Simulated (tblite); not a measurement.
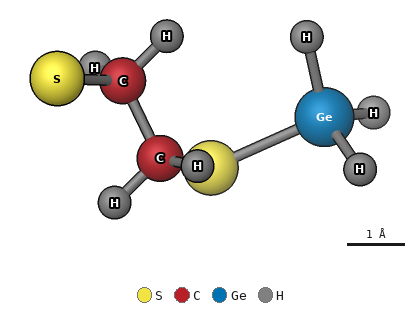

Fig. 1: The input geometry (ball-and-stick view, seen at a tilt). Sticks mark near contacts.

## C2H7GeS2 (charge −1): geometry relaxation (part 1 of 4)

The run: geometry relaxation of C2H7GeS2, charge −1, SMILES [S-]CC[S][GeH3]. Method and program: GFN2-xTB geometry optimisation, gas phase (tblite 0.8.0).

## Input file
```
{"job": {"kind": "relax", "xc": "GFN2-xTB", "basis": "xTB"}, "charge": -1, "multiplicity": 1}
S     -3.044400    -0.234500     1.122600
C     -1.642300     0.248400     0.151000
C     -0.703300    -0.948000     0.094100
S      0.538300    -0.577300    -1.192600
Ge     2.136000     0.536600    -0.091500
H     -1.117200     1.105800     0.639900
H     -1.941400     0.612100    -0.841100
H     -0.242400    -1.169200     1.083700
H     -1.299200    -1.852300    -0.200200
H      1.386500     1.699300     0.628800
H      3.225500     1.068300    -1.059200
H      2.705100    -0.489900     0.932400
```

The first line tells a small driver script what to run in tblite; the rest is the geometry in Å.

Command:
```bash
OMP_NUM_THREADS=1 python <driver script> task.json out
```

## What the program printed
```
step      E/eV     max force
  0    -448.75201    1.224
  1    -448.84383    0.887
  2    -448.96146    0.627
  3    -448.99474    0.544
  4    -449.03138    0.504
  5    -449.04769    0.375
  6    -449.05957    0.250
  7    -449.06789    0.263
  8    -449.07334    0.169
  9    -449.07655    0.148
 10    -449.07899    0.144
 11    -449.08197    0.217
 12    -449.08604    0.233
 13    -449.08987    0.158
 14    -449.09226    0.135
 15    -449.09367    0.119
 16    -449.09497    0.107
 17    -449.09656    0.115
 18    -449.09835    0.123
 19    -449.10005    0.099
 20    -449.10154    0.100
 21    -449.10289    0.105
 22    -449.10414    0.130
 23    -449.10524    0.114
 24    -449.10623    0.088
 25    -449.10732    0.097
 26    -449.10862    0.122
 27    -449.11004    0.137
 28    -449.11122    0.109
 29    -449.11195    0.051
 30    -449.11234    0.053
 31    -449.11266    0.052
 32    -449.11306    0.056
 33    -449.11346    0.064
 34    -449.11377    0.051
 35    -449.11400    0.045
 36    -449.11424    0.044
 37    -449.11460    0.058
 38    -449.11511    0.062
 39    -449.11568    0.055
 40    -449.11618    0.069
 41    -449.11659    0.072
 42    -449.11701    0.070
 43    -449.11747    0.074
 44    -449.11785    0.049
 45    -449.11810    0.043
 46    -449.11831    0.049
 47    -449.11859    0.066
 48    -449.11900    0.081
 49    -449.11944    0.067
 50    -449.11981    0.043
 51    -449.12014    0.058
 52    -449.12055    0.067
 53    -449.12118    0.075
 54    -449.12195    0.065
 55    -449.12271    0.073
 56    -449.12352    0.087
 57    -449.12459    0.100
 58    -449.12589    0.122
 59    -449.12701    0.095
 60    -449.12776    0.065
 61    -449.12835    0.068
 62    -449.12913    0.091
 63    -449.13035    0.140
 64    -449.13048    0.217
 65    -449.13290    0.108
 66    -449.13405    0.076
 67    -449.13560    0.103
 68    -449.13648    0.100
 69    -449.14080    0.184
 70    -449.14432    0.220
 71    -449.14494    0.162
 72    -449.14775    0.128
 73    -449.14921    0.089
 74    -449.15029    0.081
 75    -449.15173    0.112
 76    -449.15388    0.143
 77    -449.15703    0.147
 78    -449.15980    0.114
 79    -449.16116    0.068
 80    -449.16163    0.066
 81    -449.16195    0.050
 82    -449.16229    0.048
 83    -449.16328    0.060
 84    -449.16393    0.079
 85    -449.16496    0.074
 86    -449.16544    0.044
 87    -449.16565    0.034
 88    -449.16576    0.036
 89    -449.16594    0.040
 90    -449.16624    0.059
 91    -449.16673    0.072
 92    -449.16746    0.065
 93    -449.16834    0.066
 94    -449.16902    0.058
 95    -449.16950    0.054
 96    -449.16991    0.042
 97    -449.17029    0.043
 98    -449.17075    0.055
 99    -449.17138    0.066
100    -449.17234    0.083
101    -449.17370    0.102
102    -449.17524    0.098
103    -449.17652    0.066
104    -449.17725    0.041
105    -449.17741    0.089
106    -449.17780    0.043
107    -449.17812    0.035
108    -449.17870    0.031
109    -449.17892    0.032
110    -449.17904    0.032
111    -449.17913    0.018
112    -449.17916    0.013
113    -449.17919    0.011
114    -449.17921    0.012
115    -449.17922    0.009
```

## Trajectory as extended XYZ (Å, eV, eV/Å), 65 of the 116 frames kept, from step=0 to step=115
```
12
Properties=species:S:1:pos:R:3:forces:R:3 step=0 energy=-448.75201
S    -3.0444   -0.2345    1.1226   -0.3500  -0.1130   0.2520
C    -1.6423    0.2484    0.1510    0.3900   0.3300   0.5840
C    -0.7033   -0.9480    0.0941   -1.0080  -0.0570   0.3620
S     0.5383   -0.5773   -1.1926    1.1390  -0.1760  -0.4120
Ge    2.1360    0.5366   -0.0915   -1.1030  -0.3720  -0.0100
H    -1.1172    1.1058    0.6399   -0.0610  -0.2520  -0.0850
H    -1.9414    0.6121   -0.8411    0.0360  -0.3640  -0.0750
H    -0.2424   -1.1692    1.0837   -0.1500   0.2590  -0.6330
H    -1.2992   -1.8523   -0.2002    0.6990   0.6900  -0.0400
H     1.3865    1.6993    0.6288    0.6760  -0.3460  -0.1320
H     3.2255    1.0683   -1.0592   -0.3250  -0.1870   0.4150
H     2.7051   -0.4899    0.9324    0.0580   0.5890  -0.2260
12
Properties=species:S:1:pos:R:3:forces:R:3 step=2 energy=-448.96146
S    -3.0617   -0.2402    1.1369    0.0240  -0.0260   0.1040
C    -1.6324    0.2613    0.1719   -0.4210  -0.0110  -0.1660
C    -0.7449   -0.9367    0.1096    0.3220   0.4910  -0.1870
S     0.5956   -0.5922   -1.2139    0.0180  -0.4610  -0.2250
Ge    2.0793    0.5159   -0.0936    0.0170  -0.1020  -0.0620
H    -1.1161    1.0986    0.6406    0.1450   0.2500   0.2280
H    -1.9377    0.5893   -0.8386    0.0060  -0.2130   0.1730
H    -0.2494   -1.1554    1.0528    0.0810   0.1030   0.0900
H    -1.2683   -1.8232   -0.2074   -0.1200  -0.1780  -0.3400
H     1.4252    1.6807    0.6225    0.3100  -0.0390   0.0510
H     3.2032    1.0560   -1.0323   -0.4230  -0.2110   0.4120
H     2.7084   -0.4547    0.9197    0.0400   0.3980  -0.0780
12
Properties=species:S:1:pos:R:3:forces:R:3 step=4 energy=-449.03138
S    -3.0687   -0.2450    1.1504    0.1360  -0.0040   0.0380
C    -1.6466    0.2715    0.1790    0.0220   0.0240   0.0430
C    -0.7501   -0.9128    0.1046    0.3580  -0.1490  -0.2800
S     0.6241   -0.6282   -1.2388   -0.3530  -0.3590  -0.0200
Ge    2.0526    0.4998   -0.0981    0.1860  -0.0110  -0.0460
H    -1.1105    1.1071    0.6521   -0.1090   0.1070   0.0580
H    -1.9383    0.5673   -0.8311   -0.1970   0.0900  -0.0720
H    -0.2479   -1.1412    1.0419    0.0770   0.0950   0.0960
H    -1.2563   -1.8130   -0.2301   -0.0840   0.0570  -0.1850
H     1.4628    1.6700    0.6231    0.0620   0.1140   0.1220
H     3.1669    1.0372   -0.9947   -0.1830  -0.0980   0.1400
H     2.7131   -0.4134    0.9097    0.0860   0.1350   0.1060
12
Properties=species:S:1:pos:R:3:forces:R:3 step=5 energy=-449.04769
S    -3.0676   -0.2463    1.1549    0.1420  -0.0020   0.0330
C    -1.6505    0.2747    0.1816    0.1950  -0.0440   0.0100
C    -0.7433   -0.9092    0.0971    0.2290  -0.1870  -0.1840
S     0.6238   -0.6459   -1.2462   -0.2810  -0.2270   0.1000
Ge    2.0500    0.4953   -0.1003   -0.0260  -0.0440  -0.0120
H    -1.1112    1.1119    0.6567   -0.1650   0.0370  -0.0100
H    -1.9426    0.5632   -0.8305   -0.2060   0.1430  -0.0520
H    -0.2457   -1.1353    1.0415    0.0430   0.0760  -0.0200
H    -1.2552   -1.8094   -0.2405   -0.0390   0.1300  -0.1020
H     1.4743    1.6697    0.6260    0.0220   0.0960   0.0990
H     3.1529    1.0299   -0.9813   -0.0200  -0.0240  -0.0200
H     2.7162   -0.3993    0.9093    0.1040   0.0470   0.1590
12
Properties=species:S:1:pos:R:3:forces:R:3 step=7 energy=-449.06789
S    -3.0575   -0.2476    1.1607    0.1310  -0.0170   0.0340
C    -1.6452    0.2737    0.1808    0.1380  -0.0580  -0.1010
C    -0.7241   -0.9121    0.0806   -0.0840   0.0100   0.0320
S     0.6086   -0.6742   -1.2464    0.0460  -0.0250   0.1110
Ge    2.0446    0.4883   -0.1019   -0.2430  -0.0710   0.0730
H    -1.1202    1.1191    0.6605   -0.1020  -0.0410  -0.0750
H    -1.9573    0.5672   -0.8302   -0.0880   0.0870   0.0800
H    -0.2408   -1.1266    1.0396    0.0170  -0.0070  -0.1580
H    -1.2579   -1.8012   -0.2560    0.0040   0.0910   0.0000
H     1.4859    1.6744    0.6339    0.0130   0.0040   0.0250
H     3.1402    1.0223   -0.9717    0.0970   0.0230  -0.1570
H     2.7250   -0.3840    0.9182    0.0710   0.0040   0.1370
12
Properties=species:S:1:pos:R:3:forces:R:3 step=9 energy=-449.07655
S    -3.0452   -0.2496    1.1656    0.0960  -0.0470   0.0500
C    -1.6373    0.2711    0.1753   -0.0850   0.0390  -0.0370
C    -0.7199   -0.9124    0.0742   -0.1080   0.0710   0.0150
S     0.6050   -0.6893   -1.2417    0.1470   0.0030  -0.0200
Ge    2.0313    0.4818   -0.0988    0.0230   0.0060   0.0580
H    -1.1292    1.1205    0.6582    0.0220   0.0000  -0.0560
H    -1.9689    0.5737   -0.8261   -0.0270   0.0360   0.0290
H    -0.2373   -1.1234    1.0307    0.0250  -0.0570  -0.0630
H    -1.2595   -1.7932   -0.2634   -0.0510  -0.0320   0.0090
H     1.4918    1.6769    0.6391   -0.0210  -0.0040   0.0110
H     3.1380    1.0191   -0.9750   -0.0320  -0.0390  -0.0710
H     2.7327   -0.3761    0.9299    0.0120   0.0240   0.0750
12
Properties=species:S:1:pos:R:3:forces:R:3 step=11 energy=-449.08197
S    -3.0309   -0.2550    1.1736    0.0180  -0.0700   0.0880
C    -1.6380    0.2733    0.1706   -0.0840   0.0710   0.0480
C    -0.7262   -0.9083    0.0709    0.0140  -0.0400  -0.0750
S     0.6152   -0.6994   -1.2409    0.0620  -0.0010  -0.0410
Ge    2.0240    0.4777   -0.0925    0.2100   0.0500   0.0240
H    -1.1331    1.1216    0.6524    0.0790   0.0650  -0.0220
H    -1.9790    0.5802   -0.8222   -0.0480   0.0290  -0.0830
H    -0.2337   -1.1251    1.0193   -0.0180  -0.0350   0.0100
H    -1.2636   -1.7892   -0.2677   -0.0700  -0.0420  -0.0010
H     1.4950    1.6779    0.6432   -0.0490   0.0100   0.0100
H     3.1328    1.0134   -0.9815   -0.0990  -0.0680   0.0020
H     2.7386   -0.3679    0.9429   -0.0140   0.0320   0.0410
12
Properties=species:S:1:pos:R:3:forces:R:3 step=13 energy=-449.08987
S    -3.0045   -0.2698    1.1944   -0.0440  -0.0560   0.0970
C    -1.6440    0.2811    0.1645    0.0590   0.0110   0.0480
C    -0.7349   -0.9043    0.0594    0.0830  -0.0940  -0.0950
S     0.6363   -0.7154   -1.2407   -0.0250   0.0470   0.0220
Ge    2.0274    0.4746   -0.0794    0.1540   0.0320  -0.0110
H    -1.1336    1.1289    0.6403    0.0840   0.0720  -0.0070
H    -2.0003    0.5941   -0.8213   -0.0480  -0.0240  -0.0720
H    -0.2299   -1.1309    1.0003   -0.1180   0.0230   0.0230
H    -1.2768   -1.7858   -0.2750   -0.0350   0.0140  -0.0270
H     1.4955    1.6803    0.6508   -0.0420  -0.0140  -0.0250
H     3.1181    0.9991   -0.9943   -0.0540  -0.0430   0.0390
H     2.7479   -0.3525    0.9692   -0.0150   0.0310   0.0080
12
Properties=species:S:1:pos:R:3:forces:R:3 step=14 energy=-449.09226
S    -2.9967   -0.2759    1.2032   -0.0130  -0.0240   0.0640
C    -1.6452    0.2837    0.1631    0.0830  -0.0220   0.0160
C    -0.7360   -0.9048    0.0537    0.0520  -0.0420  -0.0610
S     0.6427   -0.7186   -1.2399   -0.0280   0.0650   0.0480
Ge    2.0329    0.4747   -0.0752    0.0420   0.0060  -0.0060
H    -1.1315    1.1329    0.6360    0.0590   0.0310  -0.0190
H    -2.0081    0.5982   -0.8225   -0.0280  -0.0550  -0.0010
H    -0.2314   -1.1328    0.9949   -0.1310   0.0300   0.0170
H    -1.2825   -1.7852   -0.2776   -0.0110   0.0310  -0.0440
H     1.4939    1.6808    0.6525   -0.0240  -0.0300  -0.0420
H     3.1126    0.9936   -0.9983    0.0010  -0.0160   0.0240
H     2.7503   -0.3475    0.9781   -0.0030   0.0260   0.0050
12
Properties=species:S:1:pos:R:3:forces:R:3 step=16 energy=-449.09497
S    -2.9909   -0.2814    1.2128    0.0720   0.0270   0.0020
C    -1.6426    0.2844    0.1628    0.0140  -0.0280  -0.0170
C    -0.7343   -0.9068    0.0467   -0.0260   0.0500   0.0180
S     0.6458   -0.7156   -1.2365   -0.0050   0.0470   0.0280
Ge    2.0405    0.4758   -0.0721   -0.0800  -0.0200   0.0150
H    -1.1259    1.1371    0.6313    0.0200  -0.0390  -0.0390
H    -2.0146    0.5978   -0.8230    0.0010  -0.0710   0.0800
H    -0.2403   -1.1333    0.9930   -0.0850   0.0010   0.0200
H    -1.2877   -1.7840   -0.2818    0.0150   0.0290  -0.0700
H     1.4902    1.6795    0.6509   -0.0030  -0.0260  -0.0440
H     3.1096    0.9892   -1.0006    0.0600   0.0120  -0.0060
H     2.7516   -0.3433    0.9848    0.0170   0.0180   0.0120
12
Properties=species:S:1:pos:R:3:forces:R:3 step=18 energy=-449.09835
S    -2.9764   -0.2871    1.2273    0.1070   0.0580  -0.0150
C    -1.6379    0.2840    0.1621   -0.0860   0.0090  -0.0040
C    -0.7345   -0.9064    0.0379   -0.0710   0.0490   0.0830
S     0.6501   -0.7100   -1.2307   -0.0060  -0.0140  -0.0440
Ge    2.0439    0.4750   -0.0668   -0.0450  -0.0160   0.0040
H    -1.1168    1.1398    0.6214    0.0010  -0.0600  -0.0350
H    -2.0250    0.5914   -0.8178   -0.0080  -0.0310   0.0400
H    -0.2594   -1.1336    0.9914    0.0060  -0.0540   0.0470
H    -1.2930   -1.7783   -0.2949    0.0300   0.0120  -0.0880
H     1.4859    1.6758    0.6456   -0.0100   0.0280  -0.0140
H     3.1089    0.9830   -1.0030    0.0600   0.0150   0.0110
H     2.7554   -0.3342    0.9956    0.0230   0.0040   0.0150
12
Properties=species:S:1:pos:R:3:forces:R:3 step=20 energy=-449.10154
S    -2.9513   -0.2914    1.2458    0.0140   0.0430   0.0540
C    -1.6378    0.2854    0.1608   -0.0470   0.0280   0.0120
C    -0.7398   -0.9034    0.0318   -0.0330  -0.0420   0.0550
S     0.6568   -0.7098   -1.2279   -0.0270  -0.0420  -0.0550
Ge    2.0436    0.4717   -0.0598    0.0500   0.0080  -0.0290
H    -1.1083    1.1404    0.6077    0.0030  -0.0030  -0.0100
H    -2.0407    0.5849   -0.8106   -0.0440   0.0240  -0.0660
H    -0.2780   -1.1375    0.9893    0.0420  -0.0800   0.0430
H    -1.2975   -1.7696   -0.3165    0.0270   0.0000  -0.0620
H     1.4825    1.6745    0.6407   -0.0220   0.0650   0.0040
H     3.1089    0.9748   -1.0048    0.0300   0.0070   0.0550
H     2.7627   -0.3207    1.0117    0.0070  -0.0060  -0.0010
12
Properties=species:S:1:pos:R:3:forces:R:3 step=22 energy=-449.10414
S    -2.9299   -0.2912    1.2647   -0.0710   0.0270   0.1050
C    -1.6409    0.2877    0.1594    0.0410  -0.0020  -0.0080
C    -0.7463   -0.9031    0.0311    0.0150  -0.0630  -0.0160
S     0.6601   -0.7126   -1.2288   -0.0030  -0.0130   0.0140
Ge    2.0455    0.4695   -0.0561    0.0260   0.0240  -0.0240
H    -1.1016    1.1407    0.5958   -0.0060   0.0460  -0.0040
H    -2.0563    0.5814   -0.8086   -0.0320   0.0260  -0.0570
H    -0.2897   -1.1469    0.9903    0.0130  -0.0640  -0.0230
H    -1.2994   -1.7630   -0.3385    0.0040  -0.0170  -0.0060
H     1.4784    1.6781    0.6369    0.0000   0.0290  -0.0160
H     3.1121    0.9692   -1.0025    0.0300   0.0120   0.0590
H     2.7693   -0.3105    1.0246   -0.0150  -0.0040  -0.0240
12
Properties=species:S:1:pos:R:3:forces:R:3 step=23 energy=-449.10524
S    -2.9243   -0.2891    1.2738   -0.0640   0.0340   0.0880
C    -1.6419    0.2883    0.1588    0.0470  -0.0220  -0.0110
C    -0.7487   -0.9046    0.0320    0.0250  -0.0350  -0.0430
S     0.6601   -0.7128   -1.2293    0.0180   0.0010   0.0440
Ge    2.0474    0.4698   -0.0561   -0.0130   0.0260  -0.0070
H    -1.0988    1.1412    0.5914   -0.0190   0.0430  -0.0120
H    -2.0621    0.5799   -0.8095   -0.0090   0.0090  -0.0080
H    -0.2940   -1.1531    0.9918   -0.0040  -0.0510  -0.0570
H    -1.2992   -1.7616   -0.3473   -0.0120  -0.0270   0.0180
H     1.4761    1.6807    0.6344    0.0170   0.0050  -0.0280
H     3.1157    0.9684   -0.9994    0.0370   0.0180   0.0460
H     2.7709   -0.3080    1.0276   -0.0230  -0.0010  -0.0300
12
Properties=species:S:1:pos:R:3:forces:R:3 step=25 energy=-449.10732
S    -2.9215   -0.2808    1.2906    0.0210   0.0610  -0.0010
C    -1.6417    0.2873    0.1584   -0.0130  -0.0350   0.0130
C    -0.7509   -0.9093    0.0328    0.0140   0.0300  -0.0620
S     0.6593   -0.7109   -1.2278    0.0400  -0.0010   0.0490
Ge    2.0499    0.4728   -0.0578   -0.0450   0.0210   0.0250
H    -1.0957    1.1433    0.5845   -0.0350  -0.0010  -0.0290
H    -2.0688    0.5767   -0.8113    0.0290  -0.0310   0.0870
H    -0.3006   -1.1666    0.9930   -0.0120  -0.0250  -0.0840
H    -1.2984   -1.7622   -0.3588   -0.0350  -0.0350   0.0360
H     1.4729    1.6853    0.6276    0.0330  -0.0120  -0.0290
H     3.1263    0.9704   -0.9902    0.0360   0.0210   0.0180
H     2.7704   -0.3066    1.0270   -0.0320   0.0060  -0.0240
12
Properties=species:S:1:pos:R:3:forces:R:3 step=27 energy=-449.11004
S    -2.9129   -0.2666    1.3166    0.0900   0.0650  -0.0800
C    -1.6417    0.2843    0.1592   -0.0600  -0.0110   0.0440
C    -0.7532   -0.9142    0.0260   -0.0160   0.0300  -0.0300
S     0.6636   -0.7118   -1.2219    0.0160  -0.0230  -0.0120
Ge    2.0501    0.4776   -0.0566    0.0120   0.0100   0.0240
H    -1.0946    1.1472    0.5716   -0.0110  -0.0490  -0.0190
H    -2.0793    0.5711   -0.8069    0.0170  -0.0550   0.0940
H    -0.3106   -1.1867    0.9848    0.0080   0.0030  -0.0510
H    -1.3014   -1.7640   -0.3731   -0.0380  -0.0080   0.0200
H     1.4721    1.6911    0.6173    0.0160   0.0250   0.0020
H     3.1406    0.9723   -0.9767    0.0010   0.0090   0.0030
H     2.7685   -0.3011    1.0280   -0.0350   0.0020   0.0040
12
Properties=species:S:1:pos:R:3:forces:R:3 step=29 energy=-449.11195
S    -2.8921   -0.2564    1.3404    0.0230   0.0230  -0.0320
C    -1.6437    0.2827    0.1607    0.0090   0.0050   0.0140
C    -0.7572   -0.9161    0.0148   -0.0150  -0.0220   0.0060
S     0.6720   -0.7180   -1.2174   -0.0090  -0.0120  -0.0390
Ge    2.0509    0.4801   -0.0511    0.0340   0.0050  -0.0060
H    -1.0928    1.1496    0.5563    0.0390  -0.0310   0.0100
H    -2.0948    0.5652   -0.7974   -0.0280  -0.0360   0.0090
H    -0.3208   -1.2024    0.9713    0.0240   0.0150  -0.0050
H    -1.3092   -1.7623   -0.3892   -0.0270   0.0160  -0.0010
H     1.4727    1.6975    0.6105    0.0010   0.0450   0.0160
H     3.1478    0.9696   -0.9684   -0.0170   0.0030   0.0040
H     2.7685   -0.2903    1.0376   -0.0330  -0.0100   0.0240
12
Properties=species:S:1:pos:R:3:forces:R:3 step=31 energy=-449.11266
S    -2.8791   -0.2521    1.3507   -0.0330  -0.0040   0.0230
C    -1.6438    0.2826    0.1611    0.0430  -0.0010  -0.0200
C    -0.7602   -0.9176    0.0100    0.0070  -0.0200   0.0030
S     0.6757   -0.7214   -1.2174   -0.0020   0.0120  -0.0130
Ge    2.0529    0.4808   -0.0481   -0.0200   0.0060  -0.0070
H    -1.0885    1.1490    0.5491    0.0510  -0.0050   0.0110
H    -2.1053    0.5605   -0.7924   -0.0240  -0.0130  -0.0190
H    -0.3253   -1.2084    0.9653    0.0230   0.0070   0.0040
H    -1.3149   -1.7595   -0.3985   -0.0210   0.0050  -0.0010
H     1.4725    1.7027    0.6084    0.0130   0.0190   0.0020
H     3.1495    0.9675   -0.9657   -0.0040   0.0060  -0.0020
H     2.7677   -0.2849    1.0457   -0.0330  -0.0110   0.0200
12
Properties=species:S:1:pos:R:3:forces:R:3 step=32 energy=-449.11306
S    -2.8749   -0.2485    1.3551   -0.0390  -0.0130   0.0380
C    -1.6427    0.2821    0.1612    0.0340  -0.0060  -0.0260
C    -0.7614   -0.9193    0.0083    0.0180  -0.0040  -0.0030
S     0.6766   -0.7221   -1.2182    0.0020   0.0210   0.0020
Ge    2.0536    0.4819   -0.0475   -0.0510   0.0050   0.0000
H    -1.0847    1.1479    0.5466    0.0470   0.0010   0.0010
H    -2.1100    0.5569   -0.7904   -0.0070   0.0020  -0.0190
H    -0.3260   -1.2112    0.9630    0.0200   0.0000   0.0050
H    -1.3182   -1.7586   -0.4022   -0.0140  -0.0050   0.0000
H     1.4728    1.7065    0.6073    0.0200   0.0010  -0.0070
H     3.1511    0.9677   -0.9637    0.0020   0.0050  -0.0070
H     2.7651   -0.2838    1.0488   -0.0330  -0.0070   0.0160
12
Properties=species:S:1:pos:R:3:forces:R:3 step=34 energy=-449.11377
S    -2.8762   -0.2410    1.3581    0.0020  -0.0140   0.0230
C    -1.6393    0.2804    0.1614   -0.0120  -0.0080  -0.0020
C    -0.7614   -0.9230    0.0074    0.0190   0.0160  -0.0070
S     0.6760   -0.7207   -1.2208   -0.0110   0.0200   0.0100
Ge    2.0518    0.4849   -0.0485   -0.0500  -0.0010   0.0100
H    -1.0767    1.1444    0.5457    0.0210  -0.0050  -0.0240
H    -2.1132    0.5507   -0.7887    0.0300   0.0260  -0.0050
H    -0.3224   -1.2146    0.9606    0.0090  -0.0100   0.0020
H    -1.3230   -1.7594   -0.4028    0.0130  -0.0130   0.0020
H     1.4754    1.7132    0.6054    0.0180  -0.0090  -0.0100
H     3.1543    0.9708   -0.9597   -0.0050  -0.0070  -0.0060
H     2.7557   -0.2863    1.0502   -0.0340   0.0060   0.0070
```

The GFN2-xTB geometry optimisation behind this (12 atoms in its input) took 0.67 s on one thread of Arm Neoverse V1, with a peak memory of 0.18 GiB. The host was shared with other jobs.
